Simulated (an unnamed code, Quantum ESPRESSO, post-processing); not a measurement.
# Al(111), 5 layers against a metal electrode, part 4 of 6

Aim: potential against charge for Al(111), 5 layers facing a metal electrode, and the capacitance that follows.

Quantum ESPRESSO 7.5; plane-wave DFT, PBE, GBRV ultrasoft pseudopotentials; geometry by the unnamed code with PAW datasets.

So far. Step 6 (Ground state: charge 0.0107 e): The electrode's potential over the Fermi level goes from 4.102 to 5.270 eV, the far face's from 4.113 to 4.108 eV. Step 7 (SCF with pw.x: charge 0.0213 e): The electrode's potential over the Fermi level goes from 5.270 to 6.443 eV, the far face's from 4.108 to 4.104 eV.

## 8. Self-consistent run: charge 0.0426 e

q5.in reads:

```
&control
  prefix = 'q5'
  outdir = './out'
  pseudo_dir = './pseudo'
  calculation = 'scf'
  tprnfor = .true.
/
&system
  ibrav = 0
  nat = 5
  ntyp = 1
  ecutwfc = 40
  ecutrho = 200
  occupations = 'smearing'
  smearing = 'mv'
  degauss = 0.02
  assume_isolated = 'esm'
  esm_bc = 'bc3'
  tot_charge = 0.0426
/
&electrons
  conv_thr = 1e-08
  mixing_beta = 0.4
  electron_maxstep = 120
  mixing_mode = 'local-TF'
  startingpot = 'file'
/
ATOMIC_SPECIES
  Al  26.9815  al_pbe_v1.uspp.F.UPF
CELL_PARAMETERS angstrom
  2.86378246382125 0.00000000000000 0.00000000000000
  1.43189123191063 2.48010836458159 0.00000000000000
  0.00000000000000 0.00000000000000 24.35307436090000
ATOMIC_POSITIONS crystal
  Al  0.666666666667 0.666666666667 -0.130734373337
  Al  0.000000000000 0.000000000000 -0.034719038437
  Al  0.333333333333 0.333333333333 0.061296296463
  Al  0.666666666667 0.666666666667 0.156969526821
  Al  0.000000000000 -0.000000000000 0.253922105430
K_POINTS automatic
  12 12 1 0 0 0
```

Started as:

```console
$ cp -r out/q4.save out/q5.save
$ OMP_NUM_THREADS=1 mpirun -n 2 pw.x -nk 2 -in q5.in > q5.out
```

The program printed:

```text
[banner, memory and clock lines left out]
Program PWSCF v.7.5 starts
[...]
Message from routine setup:
[...]
number of electrons       =        14.96
     number of Kohn-Sham states=           11
     kinetic-energy cutoff     =      40.0000  Ry
     charge density cutoff     =     200.0000  Ry
[...]
number of k points=    19  Marzari-Vanderbilt smearing, width (Ry)=  0.0200
[...]
Dense  grid:    55683 G-vectors     FFT dimensions: (  25,  25, 216)
[...]
The initial density is read from file :
[...]
negative rho (up, down):  1.787E-04 0.000E+00
     Starting wfcs are   20 randomized atomic wfcs
[...]
negative rho (up, down):  6.389E-04 0.000E+00
[...]
estimated scf accuracy    <       2.88852082 Ry
[...]
negative rho (up, down):  1.472E-03 0.000E+00
[...]
estimated scf accuracy    <       0.90636569 Ry
[...]
negative rho (up, down):  1.623E-03 0.000E+00
[...]
estimated scf accuracy    <       0.05516876 Ry
[...]
negative rho (up, down):  1.282E-05 0.000E+00
[...]
estimated scf accuracy    <       0.05851278 Ry
[...]
negative rho (up, down):  3.142E-05 0.000E+00
[...]
estimated scf accuracy    <       0.42103962 Ry
[...]
negative rho (up, down):  1.684E-05 0.000E+00
[...]
estimated scf accuracy    <       0.05265002 Ry
[...]
negative rho (up, down):  4.353E-05 0.000E+00
[...]
estimated scf accuracy    <       0.04905238 Ry
[...]
negative rho (up, down):  1.765E-06 0.000E+00
[...]
estimated scf accuracy    <       0.07343478 Ry
[...]
estimated scf accuracy    <       0.04736553 Ry
[...]
negative rho (up, down):  1.805E-07 0.000E+00
[...]
estimated scf accuracy    <       0.01039237 Ry
[...]
negative rho (up, down):  3.149E-05 0.000E+00
[...]
estimated scf accuracy    <       0.02239606 Ry
[...]
negative rho (up, down):  5.227E-05 0.000E+00
[...]
estimated scf accuracy    <       0.04110816 Ry
[...]
negative rho (up, down):  8.897E-06 0.000E+00
[...]
estimated scf accuracy    <       0.00127647 Ry
[...]
negative rho (up, down):  9.820E-05 0.000E+00
[...]
estimated scf accuracy    <       0.00066075 Ry
[...]
negative rho (up, down):  8.848E-05 0.000E+00
[...]
estimated scf accuracy    <       0.00047135 Ry
[...]
negative rho (up, down):  6.513E-05 0.000E+00
[...]
estimated scf accuracy    <       0.00034165 Ry
[...]
negative rho (up, down):  1.336E-04 0.000E+00
[...]
estimated scf accuracy    <       0.00004797 Ry
[...]
negative rho (up, down):  1.117E-04 0.000E+00
[...]
estimated scf accuracy    <       0.00006510 Ry
[...]
negative rho (up, down):  9.624E-05 0.000E+00
[...]
estimated scf accuracy    <       0.00010235 Ry
[...]
negative rho (up, down):  9.134E-05 0.000E+00
[...]
estimated scf accuracy    <       0.00005003 Ry
[...]
negative rho (up, down):  1.025E-04 0.000E+00
[...]
estimated scf accuracy    <       0.00000869 Ry
[...]
negative rho (up, down):  8.919E-05 0.000E+00
[...]
estimated scf accuracy    <       0.00000613 Ry
[...]
negative rho (up, down):  1.452E-04 0.000E+00
[...]
estimated scf accuracy    <       0.00000486 Ry
[...]
negative rho (up, down):  1.755E-04 0.000E+00
[...]
estimated scf accuracy    <       0.00000312 Ry
[...]
negative rho (up, down):  1.673E-04 0.000E+00
[...]
estimated scf accuracy    <       0.00000394 Ry
[...]
negative rho (up, down):  1.643E-04 0.000E+00
[...]
estimated scf accuracy    <       0.00000063 Ry
[...]
negative rho (up, down):  1.669E-04 0.000E+00
[...]
estimated scf accuracy    <       0.00000045 Ry
[...]
negative rho (up, down):  1.642E-04 0.000E+00
[...]
estimated scf accuracy    <       0.00000021 Ry
[...]
negative rho (up, down):  1.684E-04 0.000E+00
[...]
estimated scf accuracy    <       0.00000045 Ry
[...]
negative rho (up, down):  1.716E-04 0.000E+00
[...]
estimated scf accuracy    <       0.00000016 Ry
[...]
negative rho (up, down):  1.891E-04 0.000E+00
[...]
estimated scf accuracy    <       0.00000008 Ry
[...]
negative rho (up, down):  1.913E-04 0.000E+00
[...]
estimated scf accuracy    <       0.00000003 Ry
[...]
negative rho (up, down):  1.924E-04 0.000E+00
[...]
estimated scf accuracy    <       0.00000017 Ry
[...]
negative rho (up, down):  1.956E-04 0.000E+00
[...]
estimated scf accuracy    <       0.00000011 Ry
[...]
negative rho (up, down):  1.884E-04 0.000E+00
[...]
estimated scf accuracy    <       0.00000099 Ry
[...]
negative rho (up, down):  1.834E-04 0.000E+00
[...]
estimated scf accuracy    <       0.00000019 Ry
[...]
negative rho (up, down):  1.911E-04 0.000E+00
[...]
estimated scf accuracy    <       0.00000005 Ry
[...]
negative rho (up, down):  1.910E-04 0.000E+00
[...]
estimated scf accuracy    <       0.00000006 Ry
[...]
negative rho (up, down):  1.881E-04 0.000E+00
[...]
the Fermi energy is    -8.8381 ev
!    total energy              =     -33.46600307 Ry
     estimated scf accuracy    <          1.2E-09 Ry
     smearing contrib. (-TS)   =      -0.00036956 Ry
     internal energy E=F+TS    =     -33.46563351 Ry
[...]
one-electron contribution =   -3662.59700440 Ry
     hartree contribution      =    1829.55904895 Ry
     xc contribution           =     -21.26522864 Ry
     ewald contribution        =    1820.83755058 Ry
     convergence has been achieved in  39 iterations
     negative rho (up, down):  1.881E-04 0.000E+00
[...]
Total force =     0.003994     Total SCF correction =     0.000047
[...]
```

Read from the output:

- Fermi energy: -8.838 eV
- vacuum line at the lower end of the cell, over the Fermi level: 4.100 eV
- slope of the potential above: 1.085 eV/Å
- vacuum line at the upper end of the cell, over the Fermi level: 8.839 eV

The electrode's potential over the Fermi level goes from 6.443 to 8.839 eV, the far face's from 4.104 to 4.100 eV.

Gauss's law asks for a slope of 180.95 q/A = 1.085 eV/Å in the gap; the run gives 1.085.

Each curve counts from the Fermi level of its own run.

The potential energy (potential at -0.0213 e) oscillates, so the rows of the table below give means over windows of 2.37 Å about each position, cut where the curve ends. Its maxima inside the range that stand out by 2 % of the span (Å: eV): -2.0: -0.486, 0.3: -0.462, 2.7: -0.543, 5.0: -0.376, 8.5: 3.60. Its minima: -3.2: -14.2, -0.8: -14.1, 1.5: -14.2, 3.8: -14.2, 6.2: -14.2.

The runs together. Potential energy against z; means over each step:

| z (Å) | potential at -0.0213 e (eV) | potential at -0.0107 e (eV) | potential at 0 e (eV) | potential at 0.0107 e (eV) | potential at 0.0213 e (eV) | potential at 0.0426 e (eV) |
| --- | --- | --- | --- | --- | --- | --- |
| -10.99 | 4.11 | 4.11 | 4.11 | 4.11 | 4.10 | 4.10 |
| -8.62 | 4.10 | 4.11 | 4.11 | 4.11 | 4.10 | 4.10 |
| -6.26 | 4.02 | 4.02 | 4.03 | 4.03 | 4.02 | 4.02 |
| -3.89 | -4.75 | -4.75 | -4.74 | -4.75 | -4.75 | -4.75 |
| -1.52 | -6.78 | -6.78 | -6.77 | -6.78 | -6.78 | -6.78 |
| 0.85 | -6.77 | -6.77 | -6.76 | -6.77 | -6.77 | -6.77 |
| 3.22 | -6.77 | -6.77 | -6.77 | -6.77 | -6.77 | -6.77 |
| 5.59 | -6.64 | -6.64 | -6.64 | -6.65 | -6.65 | -6.65 |
| 7.96 | 2.02 | 2.12 | 2.22 | 2.33 | 2.45 | 2.71 |
| 10.33 | 2.83 | 3.45 | 4.10 | 4.76 | 5.44 | 6.84 |

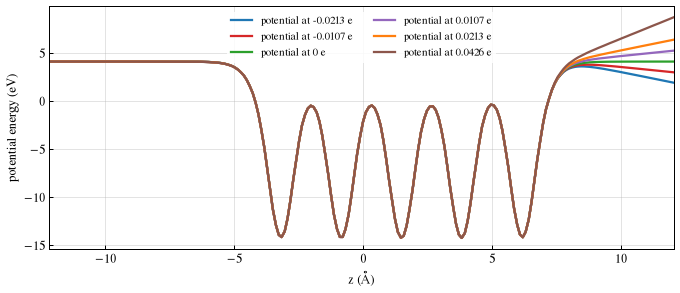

Potential energy, plotted against z.

## 9. Potential against charge, and the capacitance

Read from the output:

| Property | Result |
| --- | --- |
| mean capacitance (straight-line fit) | 2.058 μF/cm² |
| effective gap ε₀/C | 4.302 Å |

Table of electrode's potential less the Fermi level by charge of the slab:

| charge of the slab (1e13 e/cm²) | electrode's potential less the Fermi level (eV) |
| --- | --- |
| -3.00 | 1.84 |
| -1.51 | 2.95 |
| 0.00 | 4.10 |
| 1.51 | 5.27 |
| 3.00 | 6.44 |
| 6.00 | 8.84 |

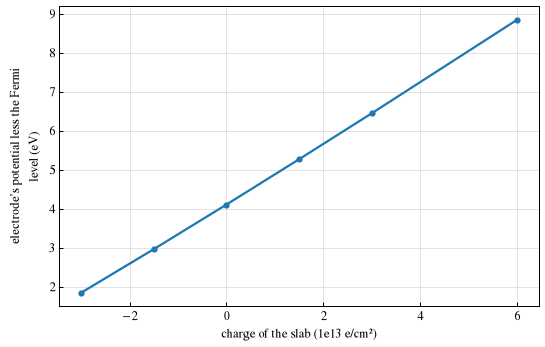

Electrode's potential less the Fermi level, plotted against charge of the slab.

Table of differential capacitance by charge of the slab:

| charge of the slab (1e13 e/cm²) | differential capacitance (μF/cm²) |
| --- | --- |
| -2.25 | 2.15 |
| -0.75 | 2.10 |
| 0.75 | 2.07 |
| 2.25 | 2.04 |
| 4.50 | 2.01 |

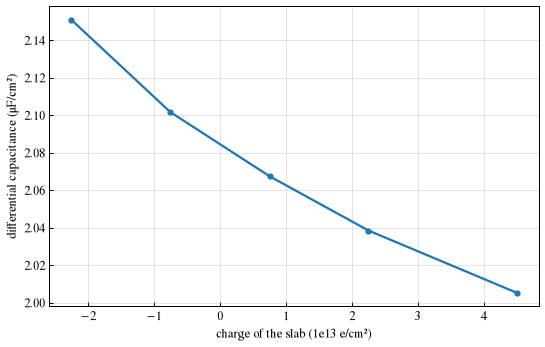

Differential capacitance against charge of the slab.

## 10. Ground state: constant Fermi level -5.5 eV

GC-SCF turns the question round: the Fermi level is set (gcscf_mu, against the electrode) and the charge is found.

mu0.in, as its differences from the input of step 8:

```diff
@@ -1,3 +1,3 @@
 &control
-  prefix = 'q5'
+  prefix = 'mu0'
   outdir = './out'
@@ -18,10 +18,14 @@
   esm_bc = 'bc3'
-  tot_charge = 0.0426
+  lgcscf = .true.
+  gcscf_mu = -5.5
+  gcscf_conv_thr = 0.001
 /
 &electrons
-  conv_thr = 1e-08
-  mixing_beta = 0.4
-  electron_maxstep = 120
-  mixing_mode = 'local-TF'
-  startingpot = 'file'
+  conv_thr = 1e-09
+  mixing_beta = 0.2
+  electron_maxstep = 160
+  mixing_mode = 'TF'
+  diagonalization = 'rmm-davidson'
+  diago_rmm_conv = .false.
+  diago_full_acc = .true.
 /
```

Started as:

```console
$ OMP_NUM_THREADS=1 mpirun -n 2 pw.x -nk 2 -in mu0.in > mu0.out
```

The program printed:

```text
[banner, memory and clock lines left out]
Program PWSCF v.7.5 starts
[citation notice left out]

[...]
Message from routine iosys:
[...]
Message from routine setup:
[...]
bravais-lattice index     =            0
     lattice parameter (alat)  =       5.4118  a.u.
     unit-cell volume          =    1167.2425 (a.u.)^3
     number of atoms/cell      =            5
     number of atomic types    =            1
     number of electrons       =        15.00
     number of Kohn-Sham states=           12
     kinetic-energy cutoff     =      40.0000  Ry
     charge density cutoff     =     200.0000  Ry
     scf convergence threshold =      1.0E-09
     mixing beta               =       0.2000
     number of iterations used =            8  TF        mixing
     Exchange-correlation= SLA  PW   PBE  PBE
                           (   1   4   3   4   0   0   0)

     Effective Screening Medium Method
     Boundary Conditions: Vacuum-Slab-Metal
     total charge in unit cell        =   0.0000
     grid points for fit at edges     =        4

     >>>>> Grand-Canonical SCF is activated <<<<<
     Initial Total Charge  =     0.000000 e
     Target Fermi Energy   =    -5.500000 eV
     Thr. of Fermi Energy  =     0.001000 eV
     Wave-shift of Kerker  =     0.400000 bohr^-1
     Wave-shift of Hartree =     1.500000 bohr^-1
     Mixing Rate of Fermi  =     0.050000

[...]
PseudoPot. # 1 for Al read from file:
     ./pseudo/al_pbe_v1.uspp.F.UPF
     Pseudo is Ultrasoft + core correction, Zval =  3.0
     Generated by new atomic code, or converted to UPF format
     Using radial grid of  893 points,  3 beta functions with:
                l(1) =   0
                l(2) =   1
                l(3) =   2
     Q(r) pseudized with  8 coefficients,  rinner =    0.900   0.900   0.900
                                                       0.900   0.900

     atomic species   valence    mass     pseudopotential
     Al                3.00    26.98150     Al( 1.00)

      6 Sym. Ops. (no inversion) found

[...]
number of k points=    19  Marzari-Vanderbilt smearing, width (Ry)=  0.0200
[...]
Dense  grid:    55683 G-vectors     FFT dimensions: (  25,  25, 216)

     Smooth grid:    39749 G-vectors     FFT dimensions: (  24,  24, 192)

     Initial potential from superposition of free atoms

     starting charge      14.9877, renormalised to      15.0000

     negative rho (up, down):  1.405E-04 0.000E+00
     Starting wfcs are   20 randomized atomic wfcs

     Self-consistent Calculation

     iteration #  1     ecut=    40.00 Ry     beta= 0.20
     Davidson diagonalization with overlap
     c_bands:  1 eigenvalues not converged
     c_bands:  1 eigenvalues not converged
     c_bands:  1 eigenvalues not converged
     ethr =  1.00E-05,  avg # of iterations =109.5

     negative rho (up, down):  1.037E-04 0.000E+00

     total energy              =     -33.49542803 Ry
     estimated scf accuracy    <       0.02860167 Ry

     total charge of GC-SCF    =      -0.00323716 e
     the Fermi energy          =      -6.50388714 eV
                        (error :       1.00388714 eV)

     iteration #  2     ecut=    40.00 Ry     beta= 0.20
[...]
negative rho (up, down):  7.574E-05 0.000E+00

[...]
total energy              =     -33.48025332 Ry
     estimated scf accuracy    <       0.01686219 Ry

     total charge of GC-SCF    =      -0.00237138 e
     the Fermi energy          =      -5.33253199 eV
                        (error :       0.16746801 eV)

     iteration #  3     ecut=    40.00 Ry     beta= 0.20
     RMM-DIIS diagonalization
[...]
negative rho (up, down):  6.555E-05 0.000E+00

[...]
total energy              =     -33.47746934 Ry
     estimated scf accuracy    <       0.01703267 Ry

     total charge of GC-SCF    =      -0.00266686 e
     the Fermi energy          =      -5.83860574 eV
                        (error :       0.33860574 eV)

     iteration #  4     ecut=    40.00 Ry     beta= 0.20
     RMM-DIIS diagonalization
[...]
negative rho (up, down):  3.526E-05 0.000E+00

[...]
total energy              =     -33.48653482 Ry
     estimated scf accuracy    <       0.00571636 Ry

     total charge of GC-SCF    =       0.00150878 e
     the Fermi energy          =      -5.12094156 eV
                        (error :       0.37905844 eV)

     iteration #  5     ecut=    40.00 Ry     beta= 0.20
[...]
negative rho (up, down):  2.070E-05 0.000E+00

[...]
total energy              =     -33.48761527 Ry
     estimated scf accuracy    <       0.00059683 Ry

     total charge of GC-SCF    =       0.00304845 e
     the Fermi energy          =      -5.39833611 eV
                        (error :       0.10166389 eV)

     iteration #  6     ecut=    40.00 Ry     beta= 0.20
     RMM-DIIS diagonalization
[...]
negative rho (up, down):  1.418E-05 0.000E+00

[...]
total energy              =     -33.48847852 Ry
     estimated scf accuracy    <       0.00052912 Ry

     total charge of GC-SCF    =       0.00371932 e
     the Fermi energy          =      -5.32675196 eV
                        (error :       0.17324804 eV)

[...]
iteration # 24     ecut=    40.00 Ry     beta= 0.20
     RMM-DIIS diagonalization
     c_bands:  1 eigenvalues not converged
     c_bands:  1 eigenvalues not converged
     c_bands:  3 eigenvalues not converged
     c_bands:  1 eigenvalues not converged
     c_bands:  1 eigenvalues not converged
[...]
negative rho (up, down):  1.894E-04 0.000E+00

[...]
total energy              =     -33.48683342 Ry
     estimated scf accuracy    <          2.0E-09 Ry

     total charge of GC-SCF    =       0.01278674 e
     the Fermi energy          =      -5.50024957 eV
                        (error :       0.00024957 eV)

     iteration # 25     ecut=    40.00 Ry     beta= 0.20
[...]
c_bands:  1 eigenvalues not converged
     c_bands:  1 eigenvalues not converged
     c_bands:  2 eigenvalues not converged
     c_bands:  1 eigenvalues not converged
     c_bands:  1 eigenvalues not converged
[...]
negative rho (up, down):  1.872E-04 0.000E+00

[...]
total energy              =     -33.48684499 Ry
     estimated scf accuracy    <          3.1E-09 Ry

     total charge of GC-SCF    =       0.01278604 e
     the Fermi energy          =      -5.50016047 eV
                        (error :       0.00016047 eV)

     iteration # 26     ecut=    40.00 Ry     beta= 0.20
     RMM-DIIS diagonalization
[...]
negative rho (up, down):  1.849E-04 0.000E+00

[...]
total energy              =     -33.48685935 Ry
     estimated scf accuracy    <          1.3E-09 Ry

     total charge of GC-SCF    =       0.01278654 e
     the Fermi energy          =      -5.50000836 eV
                        (error :       0.00000836 eV)

     iteration # 27     ecut=    40.00 Ry     beta= 0.20
     RMM-DIIS diagonalization
     c_bands:  1 eigenvalues not converged
     c_bands:  1 eigenvalues not converged
[...]
negative rho (up, down):  1.743E-04 0.000E+00

[...]
End of self-consistent calculation

          k = 0.0000 0.0000 0.0000 (  5085 PWs)   bands (ev):

   -16.3897 -15.6880 -14.5771 -13.0626 -11.1357  -9.0941  -6.6524  -4.2620
    -2.3526  -1.2884  -0.9695   0.6026

          k = 0.0000 0.0962 0.0000 (  5073 PWs)   bands (ev):

   -16.2227 -15.5216 -14.4116 -12.8983 -10.9721  -8.9363  -6.4962  -4.1088
    -2.1961  -1.1284  -0.8063   0.7500

[...]
the Fermi energy is    -5.4999 ev

!    total energy              =     -33.48687679 Ry
     estimated scf accuracy    <          5.6E-10 Ry

!    total charge of GC-SCF    =       0.01279480 e
     smearing contrib. (-TS)   =      -0.00037757 Ry
     internal energy E=F+TS    =     -33.48649922 Ry

     The total energy is F=E-TS. E is the sum of the following terms:
     one-electron contribution =   -3666.26678709 Ry
     hartree contribution      =    1833.22561299 Ry
     xc contribution           =     -21.27770350 Ry
     ewald contribution        =    1820.83755058 Ry
     pot.stat. contrib. (-muN) =      -0.00517220 Ry

     convergence has been achieved in  27 iterations

     negative rho (up, down):  1.743E-04 0.000E+00

     Forces acting on atoms (cartesian axes, Ry/au):

     atom    1 type  1   force =     0.00000000    0.00000000   -0.00212582
     atom    2 type  1   force =     0.00000000    0.00000000    0.00292546
     atom    3 type  1   force =     0.00000000    0.00000000   -0.00076794
     atom    4 type  1   force =     0.00000000    0.00000000   -0.00016714
     atom    5 type  1   force =     0.00000000    0.00000000    0.00021191

     Total force =     0.003707     Total SCF correction =     0.000248

[...]
```

This step gave:

```
Fermi energy                                                   : -5.500 eV
charge found by GC-SCF                                         : 0.01279 e
vacuum line at the lower end of the cell, over the Fermi level : 4.097 eV
slope of the potential above                                   : 0.3261 eV/Å
vacuum line at the upper end of the cell, over the Fermi level : 5.500 eV
```

The potential energy, planar mean oscillates, so the rows of the table below give means over windows of 2.37 Å about each position, cut where the curve ends. Its maxima inside the range that stand out by 2 % of the span (Å: eV): -2.0: -0.494, 0.3: -0.467, 2.7: -0.546, 5.0: -0.383. Its minima: -3.2: -14.2, -0.8: -14.2, 1.5: -14.2, 3.8: -14.2, 6.2: -14.2.

Electrostatic potential energy of an electron; zero at the Fermi level. The potential energy, planar mean by z; means over each step:

| z (Å) | potential energy, planar mean (eV) |
| --- | --- |
| -10.99 | 4.10 |
| -8.62 | 4.10 |
| -6.26 | 4.01 |
| -3.89 | -4.76 |
| -1.52 | -6.79 |
| 0.85 | -6.77 |
| 3.22 | -6.78 |
| 5.59 | -6.65 |
| 7.96 | 2.36 |
| 10.33 | 4.90 |

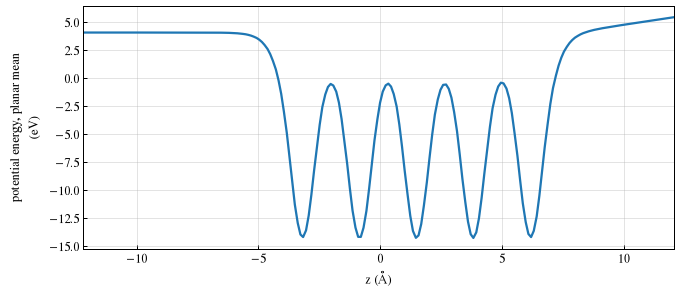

Potential energy, planar mean against z.

Gauss's law asks for a slope of 180.95 q/A = 0.326 eV/Å in the gap; the run gives 0.326.

(Continued in part 5 of 6.)

[Logs are printed without paths, hosts, clocks, repeated set-up lines and the standing remarks that a program may print on its own settings, such as how far it seeks lower states.]

[Hosts, paths, dates, database ids (printed as entryN), source tags and the programs' standing remarks are cut or masked in the printed files.]

[Maps of the electrostatic potential energy from the unnamed code leave out the sawtooth potential of an applied field or a dipole correction, so their vacuum need not be flat; planar profiles and work functions include it.]
